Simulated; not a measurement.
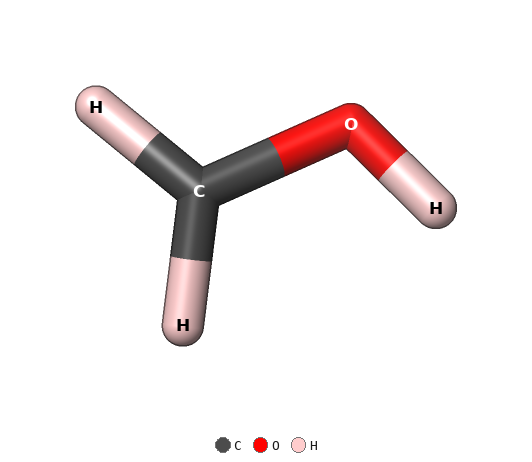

Starting geometry of the run.

Input:

```yaml
crystal:
  periodic: [false, false, false]
  atoms:
    - {symbol: C, position_ang: [-0.327167, -0.313571, 0.020219]}
    - {symbol: O, position_ang: [0.269399, 0.900722, 0.120187]}
    - {symbol: H, position_ang: [-1.375226, -0.266482, -0.236206]}
    - {symbol: H, position_ang: [0.274325, -1.179621, -0.229957]}
    - {symbol: H, position_ang: [1.208470, 0.785253, 0.284355]}
basis:
  gaussian: {orbitals: "6-31G*"}
magnetization: {spin_polarized: true, initial_magnetization: 1}
hamiltonian: {xc: {name: BLYP}, dispersion: d4}
md: {timestep: 2 fs, n_steps: 30, ensemble: nvt_langevin, temperature: 500, initial_velocities: maxwell_boltzmann, friction: 0.01, seed: 95}
```

Command:

```sh
dft run in.yaml --threads 2 --pin off --events-out ev --progress --plain --max-ram 32768MiB --backend cpu
```

What the program printed (its end):

```
mean field -3129.44561243 eV, -115.0050050423 hartree, gradient 1.7e-5 eV, S^2 0.752173; 0 other end points of the search recorded, 0 dependent functions left out
the calculation of the forces begins
reference -3129.44579634 eV, -115.0050118009 hartree; 9, 8 occupied and 27, 28 virtual orbitals, 438 factors
md step    28: t =    56.00 fs  T =   221.9 K  F+E_penalty+E_count = -3129.52313134 eV  E_kin = 0.143414 eV  (26 SCF iters, 5 dispersion substeps)
these checks for a lower state are left out or cut short: starts, cluster_reference, orbital_swaps, neighbouring_geometries, increment
438 factors; their error is unknown
mean field -3129.53120289 eV, -115.0081504338 hartree, gradient 1.3e-5 eV, S^2 0.752211; 0 other end points of the search recorded, 0 dependent functions left out
the calculation of the forces begins
reference -3129.53138740 eV, -115.0081572145 hartree; 9, 8 occupied and 27, 28 virtual orbitals, 438 factors
md step    29: t =    58.00 fs  T =   302.3 K  F+E_penalty+E_count = -3129.60865872 eV  E_kin = 0.195354 eV  (26 SCF iters, 5 dispersion substeps)
these checks for a lower state are left out or cut short: starts, cluster_reference, orbital_swaps, neighbouring_geometries, increment
438 factors; their error is unknown
mean field -3129.53570312 eV, -115.0083158141 hartree, gradient 1.3e-5 eV, S^2 0.752238; 0 other end points of the search recorded, 0 dependent functions left out
the calculation of the forces begins
reference -3129.53588735 eV, -115.0083225845 hartree; 9, 8 occupied and 27, 28 virtual orbitals, 438 factors
438 factors; their error is unknown
mean field -3129.53570312 eV, -115.0083158141 hartree, gradient 1.3e-5 eV, S^2 0.752238; 1 other end points of the search recorded, 0 dependent functions left out
the calculation of the forces begins
reference -3129.53588735 eV, -115.0083225845 hartree; 9, 8 occupied and 27, 28 virtual orbitals, 438 factors
md step    30: t =    60.00 fs  T =   399.6 K  F+E_penalty+E_count = -3129.61306548 eV  E_kin = 0.258278 eV  (25 SCF iters, 5 dispersion substeps)
Total energy: -3129.61324971 eV, -115.0111655989 hartree
Atom 0 at    -0.258963    -0.234842     0.201728 Å, force     1.414347    -1.609364    -0.006660 eV/Å
Atom 1 at     0.404115     0.929675    -0.021562 Å, force    -0.935935     1.579369    -0.020191 eV/Å
Atom 2 at    -1.308165    -0.116549     0.021948 Å, force    -0.755345    -0.166826    -0.053488 eV/Å
Atom 3 at     0.280134    -1.217457     0.027603 Å, force    -0.664990     0.937155     0.108358 eV/Å
Atom 4 at     1.338932     0.901509    -0.227392 Å, force     0.941922    -0.740334    -0.028020 eV/Å
Dipole moment:     0.278705    -0.111102    -0.147365 e Å
```

The calculation finished and met its thresholds.

Time and hardware: the run behind this (5 atoms in its input) took 27 s on 2 threads (processor not recorded). The program was a development build.
